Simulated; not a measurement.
A series of calculations on Si2H6Se

**1. Relaxation**

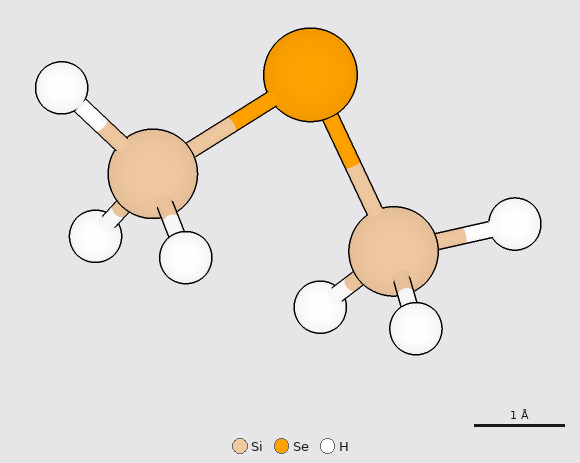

Starting structure of Si$_{2}$H$_{6}$Se. A ball-and-stick model, seen at a tilt.

The run was meant to prepare an end point of a later path (hydrogen shift) calculation, from a guessed geometry; whether the relaxed structure still is that end point isn't judged here.

Level of theory: RKS r2SCANh-D4/def2-SVP.

The input:
```yaml
crystal:
  periodic: [false, false, false]
  atoms:
    - { symbol: Si, position_ang: [-0.6902, 1.0618, -0.9201] }
    - { symbol: Se, position_ang: [1.4287, 0.4547, -0.6739] }
    - { symbol: Si, position_ang: [0.7801, -1.0888, 0.8696] }
    - { symbol: H, position_ang: [-1.469, -0.0273, -1.3885] }
    - { symbol: H, position_ang: [-0.8096, 2.1751, -1.9495] }
    - { symbol: H, position_ang: [-1.2618, 1.612, 0.3511] }
    - { symbol: H, position_ang: [2.0314, -1.8034, 1.3671] }
    - { symbol: H, position_ang: [-0.084, -2.0323, 0.2705] }
    - { symbol: H, position_ang: [0.1628, -0.3982, 2.0566] }
basis:
  gaussian: { orbitals: def2-SVP }
hamiltonian:
  xc: r2scanh
  dispersion: d4
relax:
  f_tol: 0.02
  max_steps: 50
```

Launched with:
```bash
dft run input.yaml --threads 2 --pin off --max-ram 3072MiB --backend cpu --events-out ev --progress --plain --runs-dir out
```

Question: Predict the outcome.

Answer: The energy falls by 0.221 eV in 4 geometry steps. The largest force component goes from 2.1 to 0.014 eV/Å. The largest move after the best rigid fit is that of H4, 0.17 Å. Largest moves by element: H 0.17 Å, Si 0.12 Å, Se 0.06 Å. Some distances before and after: Si3–H8 1.413 → 1.491 Å, Si1–H4 1.418 → 1.491 Å, Si1–Se2 2.218 → 2.285 Å, Si1–H5 1.521 → 1.487 Å. Among the angles between lasting bonds that change: Si1–Se2–Si3 89.4° → 95.2°, Se2–Si1–H5 110.5° → 106.2°, H8–Si3–H9 112.9° → 108.7°. Cost: 15 s on 2 threads of Intel(R) Xeon(R) Platinum 8488C (Sapphire Rapids), with other jobs on the host, peak memory 0.26 GiB.

The structure at the end:

```xyz
9

Si   -0.7582    1.1451   -0.9692
Se    1.3905    0.4468   -0.6289
Si    0.8507   -1.1313    0.9326
H    -1.6109    0.0236   -1.4561
H    -0.6887    2.2168   -1.9979
H    -1.3496    1.6828    0.2890
H     2.1305   -1.7750    1.3323
H    -0.0767   -2.1489    0.3614
H     0.2010   -0.5064    2.1197
```

The end point in the same view:

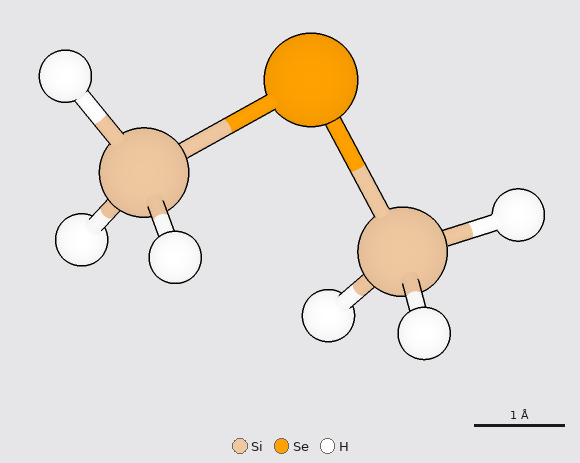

**2. Relaxation**

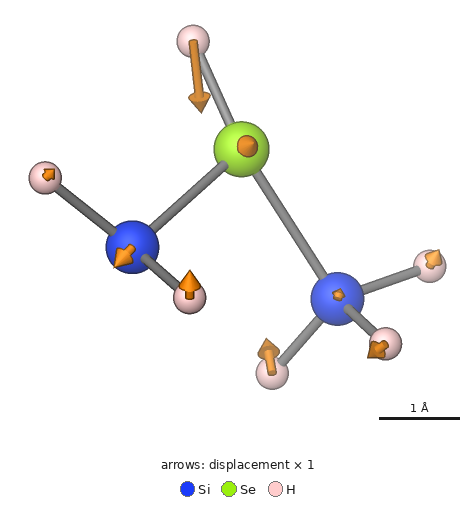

A relaxation of Si2H6Se. The starting structure is drawn; orange arrows show the displacements, at their true length. The two geometries are superimposed by the best rigid fit.

Style: ball-and-stick. Shown from a free direction.

The run was meant to prepare an end point of a later path (hydrogen shift) calculation, from a guessed geometry; whether the relaxed structure still is that end point isn't judged here.

These are results of RKS r2SCANh-D4/def2-SVP, not measurements.

Input
```yaml
crystal:
  periodic: [false, false, false]
  atoms:
    - { symbol: Si, position_ang: [-0.6902, 1.0618, -0.9201] }
    - { symbol: Se, position_ang: [1.4287, 0.4547, -0.6739] }
    - { symbol: Si, position_ang: [0.7801, -1.0888, 0.8696] }
    - { symbol: H, position_ang: [2.31182, 0.91429, -1.8357] }
    - { symbol: H, position_ang: [-0.8096, 2.1751, -1.9495] }
    - { symbol: H, position_ang: [-1.2618, 1.612, 0.3511] }
    - { symbol: H, position_ang: [2.0314, -1.8034, 1.3671] }
    - { symbol: H, position_ang: [-0.084, -2.0323, 0.2705] }
    - { symbol: H, position_ang: [0.1628, -0.3982, 2.0566] }
basis:
  gaussian: { orbitals: def2-SVP }
hamiltonian:
  xc: r2scanh
  dispersion: d4
relax:
  f_tol: 0.02
  max_steps: 50
```

Launched with:
```bash
dft run input.yaml --threads 2 --pin off --max-ram 3072MiB --backend cpu --events-out ev --progress --plain --runs-dir out
```

**Which element moves most?**

Hydrogen: up to 1.02 Å, against 0.47 Å for selenium.

**Describe the change and its energy.**

H4 moves most after the best rigid fit: 1.02 Å. By element the largest moves are H 1.02 Å, Se 0.47 Å, Si 0.40 Å. Among the contacts that change: Si1–Se2 2.218 → 2.558 Å, Si3–H8 1.413 → 1.482 Å, Se2–H4 1.530 → 1.474 Å, Se2–Si3 2.277 → 2.333 Å. Among the angles between lasting bonds that change: Si3–Se2–H4 152.0° → 92.1°, Se2–Si1–H6 111.8° → 82.6°, Se2–Si1–H5 110.5° → 87.1°. After 16 geometry steps the energy has fallen by 57.4 kcal/mol. Largest force component: 2.9 eV/Å at the start, 0.017 eV/Å at the end.

**3. Path**

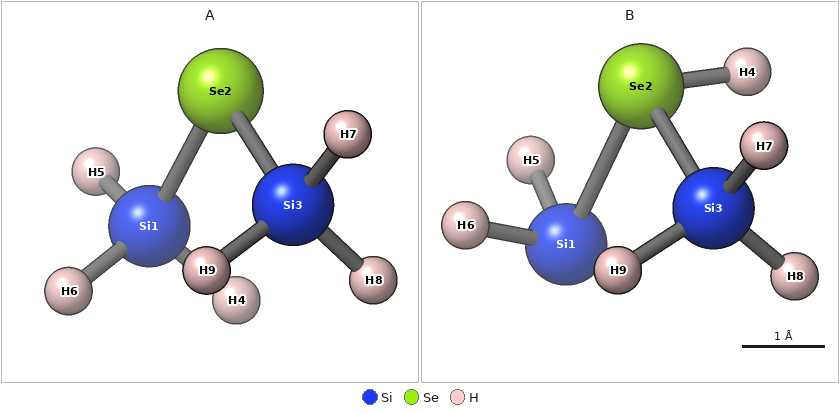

The two relaxed end points of a path for Si2H6Se. Style: ball-and-stick. Shown from a free direction.

These are results of RKS r2SCANh-D4/def2-SVP, not measurements.

Settings: 5 movable images; climbing image; force threshold 0.05 eV/Å; iteration limit 60.

Start:
```xyz
9

Si   -0.7584    1.1450   -0.9691
Se    1.3903    0.4465   -0.6295
Si    0.8509   -1.1312    0.9325
H    -1.6114    0.0236   -1.4556
H    -0.6892    2.2166   -1.9981
H    -1.3493    1.6830    0.2892
H     2.1307   -1.7750    1.3319
H    -0.0769   -2.1488    0.3618
H     0.2017   -0.5061    2.1197
```

End:
```xyz
9

Si   -1.5195    1.2480   -0.4646
Se    0.8496    0.3775   -0.8796
Si    0.6059   -1.1456    0.8709
H     0.5664   -0.6564   -1.8909
H    -1.3313    2.1218   -1.7065
H    -0.7811    2.2446    0.4385
H     1.8893   -1.8783    1.0470
H    -0.5011   -2.0670    0.5230
H     0.3101   -0.2909    2.0453
```

### What barrier does the band find between them, and by what path?

Forward barrier 62.3 kcal/mol, backward barrier 8.6 kcal/mol, with image 4 at the top; the reaction energy is +53.7 kcal/mol. A hydrogen atom shifts from one atom to another. Breaking: Si1–H4 (1.49 → 2.15 at the top → 3.16 Å). Forming: Se2–H4 (3.14 → 1.51 at the top → 1.47 Å). The band converged in 16 iterations. The largest component of the band force went from 3.8 to 0.047 eV/Å. The climbing image converged on the top of the path. Its vibrational analysis gives one imaginary mode (655i cm⁻¹), as a transition state must have.

Energies of the converged images:

```tsv
image	path (Å)	E (kcal/mol)
0	0.00	0.0
1	0.81	0.2
2	1.62	2.5
3	2.43	38.4
4	3.24	62.3
5	4.82	56.6
6	6.40	53.7
```

The geometry at the top of the path:

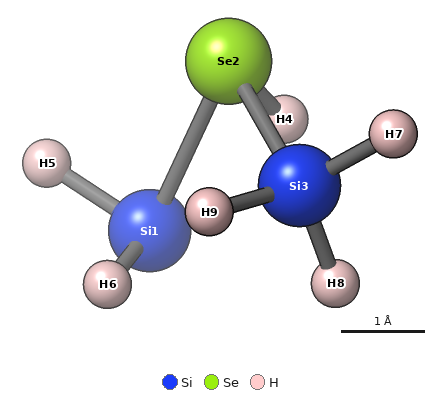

The run took 3.6 min on 2 threads of Intel(R) Xeon(R) Platinum 8488C (Sapphire Rapids), with other jobs on the host, peak memory 0.27 GiB.
